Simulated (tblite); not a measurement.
# Molecular dynamics of CH6N2OSi2

CH6N2OSi2, computed with GFN2-xTB Langevin dynamics, gas phase (tblite 0.8.0).

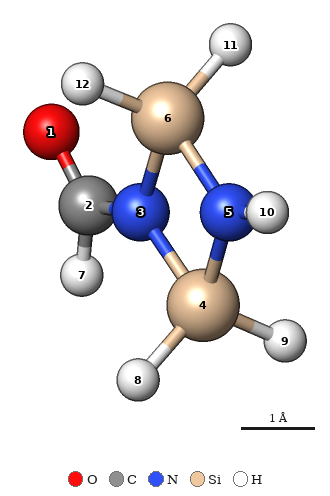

The structure as given in the input (ball-and-stick view, seen at a tilt; atoms are numbered from 1 in the order of the input).

### The input
```
{"job": {"kind": "md", "xc": "GFN2-xTB", "basis": "xTB", "temperature": 300, "steps": 2000, "every": 50}, "charge": 0, "multiplicity": 1}
O      2.570236    -0.064822     1.066507
C      1.661146    -0.752128     0.663598
N      0.507110    -0.282978     0.197461
Si    -0.977358    -0.989826    -0.435625
N     -1.434881     0.678681    -0.576056
Si     0.025506     1.414649     0.049482
H      1.722098    -1.860197     0.650521
H     -0.761223    -1.687736    -1.697245
H     -1.697372    -1.752443     0.576835
H     -2.281322     1.098099    -0.914178
H     -0.137896     2.065669     1.339584
H      0.805155     2.132348    -0.946912
```

The first line tells a small driver script what to run in tblite; the rest is the geometry in Å.

Launch command:
```bash
OMP_NUM_THREADS=1 python <driver script> task.json out
```

### The program's output
```
t/fs     T/K      E/eV
    0.0   261.5   -507.59210
   25.0   221.6   -507.42012
   50.0   261.6   -507.21601
   75.0   290.0   -507.04929
  100.0   345.1   -507.23343
  125.0   352.9   -507.16339
  150.0   334.8   -507.17301
  175.0   278.4   -507.14533
  200.0   278.6   -507.22499
  225.0   199.6   -507.13163
  250.0   252.4   -507.33233
  275.0   208.9   -507.17098
  300.0   293.9   -507.21050
  325.0   336.7   -507.20361
  350.0   254.4   -507.07313
  375.0   250.1   -507.19084
  400.0   274.5   -507.17035
  425.0   302.6   -507.34204
  450.0   334.3   -507.26982
  475.0   253.9   -507.09803
  500.0   337.9   -507.13561
  525.0   320.9   -507.29149
  550.0   337.1   -507.18613
  575.0   360.8   -507.25502
  600.0   317.3   -507.17374
  625.0   427.3   -507.16958
  650.0   344.8   -507.15467
  675.0   278.6   -507.09281
  700.0   275.3   -507.02637
  725.0   354.7   -507.19511
  750.0   280.2   -507.03870
  775.0   228.7   -506.91124
  800.0   349.0   -507.15771
  825.0   290.9   -507.21329
  850.0   225.6   -507.24433
  875.0   279.5   -507.22799
  900.0   244.5   -507.21526
  925.0   252.9   -507.15400
  950.0   252.4   -507.10141
  975.0   251.0   -507.30626
 1000.0   203.8   -507.26444
```

### Trajectory as extended XYZ (Å, eV, eV/Å), 17 of the 41 frames kept, from step=0 to step=40
```
12
Properties=species:S:1:pos:R:3:forces:R:3 step=0 time_fs=0.0 energy=-507.59210 temperature=261.5
O     2.5702   -0.0648    1.0665   -0.0008   0.0016  -0.0027
C     1.6611   -0.7521    0.6636   -0.0017  -0.0007  -0.0042
N     0.5071   -0.2830    0.1975   -0.0007   0.0025   0.0008
Si   -0.9774   -0.9898   -0.4356    0.0003  -0.0002  -0.0028
N    -1.4349    0.6787   -0.5761    0.0022  -0.0003   0.0013
Si    0.0255    1.4146    0.0495    0.0041   0.0026  -0.0026
H     1.7221   -1.8602    0.6505   -0.0019  -0.0030   0.0035
H    -0.7612   -1.6877   -1.6972    0.0028   0.0001   0.0048
H    -1.6974   -1.7524    0.5768    0.0023  -0.0028  -0.0006
H    -2.2813    1.0981   -0.9142   -0.0023   0.0045  -0.0001
H    -0.1379    2.0657    1.3396   -0.0031  -0.0016   0.0019
H     0.8052    2.1323   -0.9469   -0.0011  -0.0027   0.0006
12
Properties=species:S:1:pos:R:3:forces:R:3 step=2 time_fs=50.0 energy=-507.21601 temperature=261.6
O     2.5587   -0.0882    1.1454   -0.0841   0.4909   0.2624
C     1.6132   -0.6960    0.7333   -0.4896  -1.2897  -1.2836
N     0.5175   -0.2311    0.1082   -0.0602   0.4534   0.5754
Si   -1.0442   -0.8961   -0.3261   -1.0370   0.1243   0.4805
N    -1.5330    0.7852   -0.4976    0.9734  -0.1650   0.1987
Si    0.0099    1.4812   -0.0401    0.0816   0.0793  -0.3902
H     1.6065   -1.8250    0.6647    0.1249   0.2632   0.4029
H    -1.4500   -1.7294   -1.4346    0.5239  -0.0073  -0.5582
H    -1.8104   -1.5099    0.7577    0.2543  -0.0201   0.3953
H    -2.4477    1.1885   -0.5283   -0.0308   0.0249  -0.1312
H    -0.0096    2.3348    1.1410   -0.0014  -0.1604  -0.0253
H     0.8890    1.9231   -1.1307   -0.2551   0.2065   0.0735
12
Properties=species:S:1:pos:R:3:forces:R:3 step=5 time_fs=125.0 energy=-507.16339 temperature=352.9
O     2.3061    0.0891    0.9865    0.0471  -0.2511   0.0808
C     1.3455   -0.6089    0.7678   -0.3996  -1.1512  -0.0488
N     0.2219   -0.1689    0.2249    0.4123   1.4330   0.1851
Si   -1.4160   -0.6430   -0.1372   -0.3203  -1.1588   0.1244
N    -1.7027    1.0470   -0.4032    0.9755  -0.5724   0.1169
Si    0.0576    1.5214   -0.2796   -1.2440   0.5422   0.5272
H     1.2776   -1.7421    0.9572    0.4288   0.9651   0.0758
H    -1.1172   -1.5062   -1.3099   -0.5569   0.1857   0.1235
H    -1.9612   -1.4607    1.0129    0.0843   0.6809  -0.6309
H    -2.5516    1.5303   -0.6555    0.3176  -0.0135  -0.0472
H     0.0042    2.7376    0.5997    0.2336  -0.7568  -0.3052
H     0.8719    1.6570   -1.4660    0.0215   0.0970  -0.2016
12
Properties=species:S:1:pos:R:3:forces:R:3 step=8 time_fs=200.0 energy=-507.22499 temperature=278.6
O     2.2244   -0.0035    0.8745    0.2834  -0.3465   0.1757
C     1.2043   -0.6328    0.7888   -1.4911  -0.8158  -0.5001
N     0.0408   -0.0635    0.3953    2.1289  -0.5268   0.7228
Si   -1.5849   -0.5433    0.1264   -1.5198   0.6414  -0.0236
N    -1.6939    1.0943   -0.5571    0.6322   0.0921   0.2887
Si    0.0162    1.5579   -0.2651   -1.7694   0.7769   1.1262
H     1.0779   -1.7919    0.9431    0.4732   1.4848   0.0789
H    -1.5650   -1.5156   -0.9659   -0.2377  -0.1056   0.2140
H    -2.3812   -0.7483    1.4117    0.5762   0.0162  -0.9154
H    -2.4471    1.7551   -0.7355    0.2507  -0.6450   0.0329
H     0.0165    2.6746    0.7461    0.1745  -0.6292  -0.4722
H     0.8768    1.7133   -1.3735    0.4988   0.0574  -0.7279
12
Properties=species:S:1:pos:R:3:forces:R:3 step=10 time_fs=250.0 energy=-507.33233 temperature=252.4
O     2.3207   -0.0906    0.8227   -0.4228  -0.4449   0.1923
C     1.2219   -0.6052    0.8774    0.4429  -0.6231   0.4121
N     0.1092   -0.0212    0.4850   -1.6265  -0.3130  -0.1342
Si   -1.6407   -0.5330    0.1907    1.8634  -0.0755  -1.0209
N    -1.6997    1.0210   -0.5602   -0.1861  -0.3919   0.1656
Si   -0.0699    1.5538   -0.2248    0.9926  -0.3146  -1.7618
H     1.0233   -1.6616    1.2940    0.4181   0.8330  -0.3606
H    -1.6629   -1.7639   -0.6275   -0.0633   0.3909   0.0856
H    -2.1965   -0.6774    1.4657   -0.7628  -0.0936   1.2188
H    -2.4324    1.4478   -1.0881   -0.1390   0.1616  -0.0659
H     0.0186    2.6979    0.5880    0.0015   0.8111   0.7688
H     0.8186    1.6170   -1.4369   -0.5180   0.0598   0.5002
12
Properties=species:S:1:pos:R:3:forces:R:3 step=12 time_fs=300.0 energy=-507.21050 temperature=293.9
O     2.2217    0.0063    0.8744   -1.4371  -0.6877   0.4511
C     1.1286   -0.5508    1.0185    3.2348  -1.0791   1.0748
N     0.0514   -0.1797    0.4542   -2.1218   1.9818  -1.2430
Si   -1.6600   -0.5683    0.3402    0.2193  -0.6081   1.2701
N    -1.6842    0.8788   -0.6001   -0.3514  -0.2592   0.3247
Si   -0.0715    1.4691   -0.2491    0.6890   0.0459  -0.1368
H     0.9756   -1.4900    1.6285    0.5401   0.3030  -0.1188
H    -1.8287   -1.8982   -0.2183   -0.1033   0.0748  -0.2725
H    -2.2488   -0.5262    1.7324    0.1446   0.0983  -0.7222
H    -2.5462    1.2752   -0.8954   -0.2310   0.6719  -0.3658
H     0.3192    2.5053    0.7569   -0.4541  -0.5057  -0.3707
H     0.6661    1.6343   -1.5008   -0.1293  -0.0358   0.1090
12
Properties=species:S:1:pos:R:3:forces:R:3 step=15 time_fs=375.0 energy=-507.19084 temperature=250.1
O     2.0531    0.1203    1.2099   -0.9776  -1.0158   0.0267
C     1.0099   -0.5300    1.1964    2.5214  -0.2116   1.1865
N    -0.0626   -0.1382    0.6131   -1.8049  -0.1883  -0.5511
Si   -1.7378   -0.6657    0.3964   -0.5944  -0.4252   0.4040
N    -1.8229    0.8234   -0.4807    0.3162  -0.9976   0.2886
Si   -0.1422    1.1918   -0.4665    0.7192   2.5006  -0.1206
H     0.8463   -1.5125    1.6898    0.5901   0.0219   0.2951
H    -1.6698   -1.7882   -0.5384   -0.1271  -0.0892   0.1128
H    -2.6593   -0.8843    1.5729    0.7251   0.2616  -0.6100
H    -2.5617    1.4229   -0.6565   -1.4285   0.9122  -0.5169
H     0.1118    2.5332    0.1562   -0.0647  -0.6803  -0.2862
H     0.5567    0.9508   -1.7039    0.1250  -0.0883  -0.2288
12
Properties=species:S:1:pos:R:3:forces:R:3 step=18 time_fs=450.0 energy=-507.26982 temperature=334.3
O     1.9582   -0.1722    1.6305   -0.1762  -0.4999  -0.2510
C     0.9786   -0.7717    1.2335    0.5244   1.4458  -0.1671
N     0.0081   -0.2258    0.4881   -0.4337  -0.0768  -0.2820
Si   -1.6759   -0.7302    0.5314    0.1104  -0.3377  -0.7670
N    -1.9347    0.7760   -0.3427    0.5800  -0.4386   0.2105
Si   -0.2677    1.3187   -0.4035   -0.0120  -0.5192   1.8527
H     0.7833   -1.8178    1.4691   -0.0692  -0.3938   0.2260
H    -1.7850   -2.0132   -0.2267   -0.1321   0.5497   0.0891
H    -2.1384   -0.9456    1.8849   -0.2129   0.2147   0.1913
H    -2.7393    1.3503   -0.4723   -0.3932  -0.0501  -0.1111
H     0.0305    2.4089    0.5107   -0.0924   0.1981  -0.0261
H     0.4679    1.3801   -1.6054    0.3069  -0.0924  -0.9655
12
Properties=species:S:1:pos:R:3:forces:R:3 step=20 time_fs=500.0 energy=-507.13561 temperature=337.9
O     1.9775   -0.3430    1.7800    0.9042   1.1684  -0.0395
C     1.0398   -0.8749    1.2664   -0.8408  -0.5372  -0.0173
N     0.0497   -0.3522    0.5283   -0.4283   0.5166  -0.1742
Si   -1.6730   -0.8351    0.4502    0.0710   0.8307   0.1907
N    -1.9393    0.7679   -0.2526    1.2268  -0.4533   0.0609
Si   -0.2105    1.2952   -0.0979   -0.4550  -0.1484   0.0942
H     0.9249   -1.9493    1.4560   -0.5231  -0.5567  -0.1773
H    -1.5982   -2.1811   -0.0609   -0.1662  -0.2513  -0.5063
H    -2.3995   -0.8887    1.7288    0.1078   0.1035  -0.1228
H    -2.6656    1.1909   -0.8307    0.4173  -0.4855   0.4386
H    -0.0547    2.1745    1.0796   -0.0148   0.0218  -0.5435
H     0.4316    1.6112   -1.4231   -0.2989  -0.2085   0.7965
12
Properties=species:S:1:pos:R:3:forces:R:3 step=22 time_fs=550.0 energy=-507.18613 temperature=337.1
O     2.0555   -0.5408    1.5029   -0.8979   0.7000  -0.0258
C     0.8945   -0.9261    1.4894    1.7169  -1.1359  -0.0322
N    -0.1339   -0.3864    0.8710   -0.2620   0.0305  -0.1246
Si   -1.7374   -0.9460    0.2249    0.4011  -0.4972   1.1888
N    -1.6697    0.6560   -0.4321   -1.1737  -0.2714  -0.2432
Si   -0.1494    1.2440    0.2338   -0.6528  -0.4559  -0.1897
H     0.7384   -1.9183    1.9441   -0.6952  -0.2248   0.1043
H    -1.9098   -2.0884   -0.7112    0.3080   0.5775   0.0731
H    -2.4244   -1.4327    1.5005    0.1902   0.5534  -0.7136
H    -2.4713    1.1076   -0.8609    0.4932   0.1360   0.0519
H    -0.3090    2.2543    1.2254   -0.0552   0.4392   0.5698
H     0.7820    1.5343   -0.7897    0.6273   0.1484  -0.6590
12
Properties=species:S:1:pos:R:3:forces:R:3 step=25 time_fs=625.0 energy=-507.16958 temperature=427.3
O     1.8828   -0.4483    1.4398   -1.2678   0.0603   0.4614
C     0.7509   -0.9138    1.4337    0.6963  -0.0935  -1.3734
N    -0.3764   -0.2914    1.0309    0.7302  -0.3000  -0.1051
Si   -1.7848   -0.9638    0.1259   -0.0658  -0.3366   1.2531
N    -1.6051    0.5081   -0.7695   -0.8898   0.3266  -0.6838
Si   -0.3165    1.2475    0.1713    0.4148   0.3103  -0.2296
H     0.6302   -2.0146    1.4994   -0.2550   0.0684   0.5374
H    -1.6542   -2.2012   -0.6468    0.1166   0.2682  -0.0736
H    -2.6942   -1.2826    1.3203    0.2841   0.4079  -0.8888
H    -2.1738    0.9242   -1.5280    0.5283  -0.5083   0.8994
H    -0.6907    2.3599    1.0494    0.0250  -0.1651  -0.0962
H     0.8529    1.4707   -0.7017   -0.3169  -0.0382   0.2991
12
Properties=species:S:1:pos:R:3:forces:R:3 step=28 time_fs=700.0 energy=-507.02637 temperature=275.3
O     1.6456   -0.1601    1.6699    0.2820  -0.3157   0.7790
C     0.8222   -0.9576    1.2700    0.9623   1.2414  -1.6002
N    -0.1803   -0.5062    0.5145   -1.4054  -0.3107   0.1074
Si   -1.8414   -1.0045    0.0790    0.1802   0.1284  -0.5340
N    -1.9712    0.5686   -0.6115   -0.2644   0.3762  -0.2320
Si   -0.4244    1.1510    0.0020   -0.1361   1.0388  -1.0575
H     1.0508   -2.0170    1.1376   -0.3758  -0.4714   0.6875
H    -1.7980   -1.9533   -1.0098   -0.0552  -0.4584   0.0904
H    -2.6568   -1.1083    1.2651   -0.1127  -0.2865   0.1998
H    -2.5677    0.9612   -1.3516    0.5457  -0.4083   0.9141
H    -0.5474    2.2621    0.9420    0.0680  -0.3310   0.1231
H     0.2125    1.5703   -1.2702    0.3114  -0.2027   0.5225
12
Properties=species:S:1:pos:R:3:forces:R:3 step=30 time_fs=750.0 energy=-507.03870 temperature=280.2
O     1.7468   -0.1895    1.6065    1.3075   0.1611  -0.0739
C     0.8199   -0.8483    1.2286   -2.0619   0.7300   0.8753
N    -0.1678   -0.3709    0.4574    0.2112   0.3025  -0.7191
Si   -1.7820   -1.0356   -0.0450    1.0552  -0.7808   1.0959
N    -1.9980    0.5927   -0.3806   -0.5593   1.7967  -0.6353
Si   -0.4040    1.3113   -0.2200   -0.4295  -1.2353   0.9344
H     0.4571   -1.7365    1.7940    0.5166  -0.4713  -0.4943
H    -1.5695   -1.9294   -1.1614   -0.0823  -0.2033  -0.1868
H    -2.4718   -1.5798    1.1325    0.0052   0.0696  -0.2509
H    -2.7797    1.1206   -0.6962   -0.5897   0.0060  -0.2504
H    -0.5517    2.5854    0.4800    0.1270  -0.2421   0.3373
H     0.2417    1.5787   -1.4616    0.5000  -0.1331  -0.6322
12
Properties=species:S:1:pos:R:3:forces:R:3 step=32 time_fs=800.0 energy=-507.15771 temperature=349.0
O     1.8117   -0.0792    1.5474   -0.7986  -0.5206   0.5048
C     0.8021   -0.7282    1.3486    0.4390  -0.4522  -1.7219
N    -0.1304   -0.3635    0.4352   -0.1184   0.7269   0.4889
Si   -1.7298   -0.9936   -0.0373    1.1266  -0.6790  -1.1030
N    -2.0401    0.6372   -0.4695   -0.8365  -0.0695  -0.4663
Si   -0.4370    1.2842   -0.2617    0.1145  -0.6048  -0.1280
H     0.6625   -1.8324    1.6676    0.0880   1.2985   0.0847
H    -1.3731   -1.9920   -1.1341   -0.4038   0.5725   0.5836
H    -2.5225   -1.5151    1.0084   -0.5493  -0.3152   0.7006
H    -2.8692    1.0508   -0.8864    0.4771  -0.2068   0.1239
H    -0.6298    2.3365    0.6698    0.2494   0.6150   0.7129
H     0.1216    1.7475   -1.5374    0.2119  -0.3647   0.2197
12
Properties=species:S:1:pos:R:3:forces:R:3 step=35 time_fs=875.0 energy=-507.22799 temperature=279.5
O     1.8149   -0.0717    1.7163   -1.2742  -0.3779  -0.4225
C     0.9086   -0.7684    1.2972    0.5390  -0.7042  -0.9999
N    -0.0749   -0.4427    0.4213    0.1391   0.0001   0.9399
Si   -1.7157   -1.0777    0.0412    0.8471  -1.2252  -0.1886
N    -2.0191    0.4990   -0.5449    0.0147  -0.1003  -0.1775
Si   -0.4764    1.1648   -0.0906    0.0712   2.0695   1.2950
H     0.9221   -1.8959    1.4236   -0.0867   0.5868   0.4103
H    -1.4535   -2.2621   -0.8238   -0.2048   0.4858   0.1419
H    -2.5483   -1.3756    1.1698   -0.2315  -0.1630   0.4371
H    -2.8615    0.8766   -0.9282    0.0238   0.2110  -0.1288
H    -0.5849    2.1245    1.1175   -0.0143  -0.7240  -0.8951
H     0.3324    1.7776   -1.1047    0.1767  -0.0586  -0.4118
12
Properties=species:S:1:pos:R:3:forces:R:3 step=38 time_fs=950.0 energy=-507.10141 temperature=252.4
O     1.8445   -0.2290    1.8762   -0.1068   0.6150   0.0195
C     0.8979   -0.8212    1.4146    1.0817  -0.5372   0.1678
N    -0.0149   -0.3696    0.5614   -0.2617  -0.6428   1.0106
Si   -1.4903   -1.2289    0.0199    1.3241  -0.8055  -0.5385
N    -1.9705    0.3537   -0.3300   -0.1139   0.8183  -0.1254
Si   -0.4858    1.2212    0.0059   -0.1824   1.2057   0.6185
H     0.8438   -1.9170    1.6567   -0.5967   0.2062  -0.2931
H    -0.8704   -2.1266   -0.9607   -0.1448  -0.0258  -0.1748
H    -2.4596   -1.9734    0.7390   -0.4734  -0.2172   0.7471
H    -2.5867    0.5912   -1.0528   -1.0442   0.4628  -0.7220
H    -0.7919    2.4950    0.8030    0.2094  -1.1380  -0.3062
H     0.3258    1.5673   -1.1256    0.3086   0.0585  -0.4034
12
Properties=species:S:1:pos:R:3:forces:R:3 step=40 time_fs=1000.0 energy=-507.26444 temperature=203.8
O     1.7207   -0.2089    1.9975    0.7682   0.4182   0.0677
C     0.8953   -0.9069    1.4724   -0.0597  -0.6113   1.0799
N    -0.1144   -0.4510    0.7545   -0.3318  -0.8209  -0.6303
Si   -1.4318   -1.3133   -0.0466   -0.7092   0.2784   0.4545
N    -1.8927    0.2914   -0.6160    1.0903  -0.3223   0.9296
Si   -0.4758    1.1313    0.1312   -0.5298   0.2819  -0.9346
H     0.8822   -2.0228    1.7344   -0.2453   0.7099  -0.6390
H    -0.8733   -1.9398   -1.2203   -0.0496  -0.4982  -0.1502
H    -2.1399   -2.1359    1.0393    0.3937   0.6263  -0.9194
H    -2.7640    0.6704   -0.9398    0.0778  -0.0535   0.0053
H    -0.8400    2.0010    1.2106   -0.0889   0.3403   0.3047
H     0.4240    1.7098   -0.9057   -0.3157  -0.3487   0.4319
```

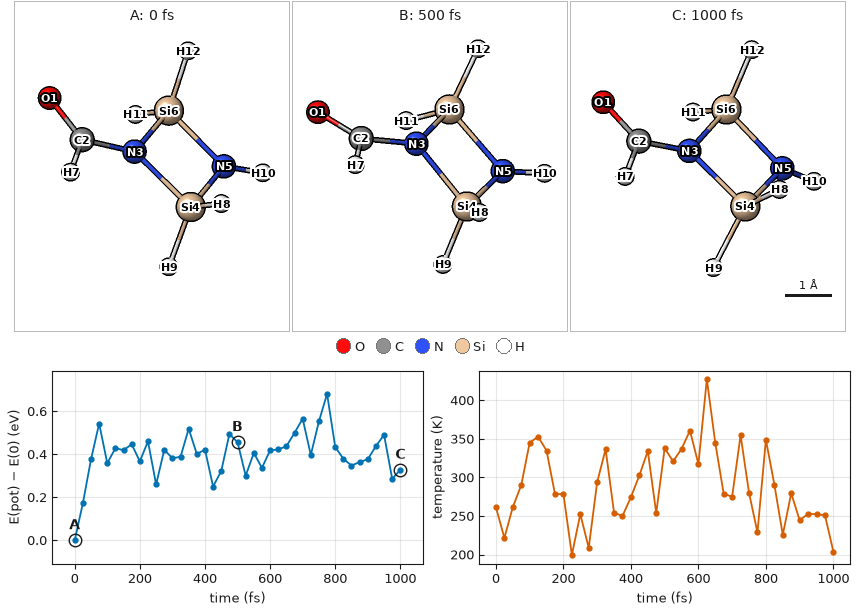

Frames of the molecular dynamics (ball-and-stick, seen at a tilt) above the curves, on which the letters mark them. The trajectory kept here has 41 frames over 1000 fs. The temperature starts at 262 K, ranges from 200 to 427 K and averages 296 K over the second half. The potential energy ends 0.328 eV above its first value. After an unweighted best fit of the last frame on the first, the root-mean-square displacement is 0.18 Å, and H8 has moved furthest (0.32 Å).

### Results in brief

- outcome: finished
- mean temperature over the second half: 296 K
- trajectory: 41 frames kept, 1000 fs
- hardware: 1 CPU thread, shared host
- wall time: 35 s
- peak memory: 0.18 GiB

Hardware: one thread of Intel Xeon at 2.5 GHz. The machine was shared with other jobs.
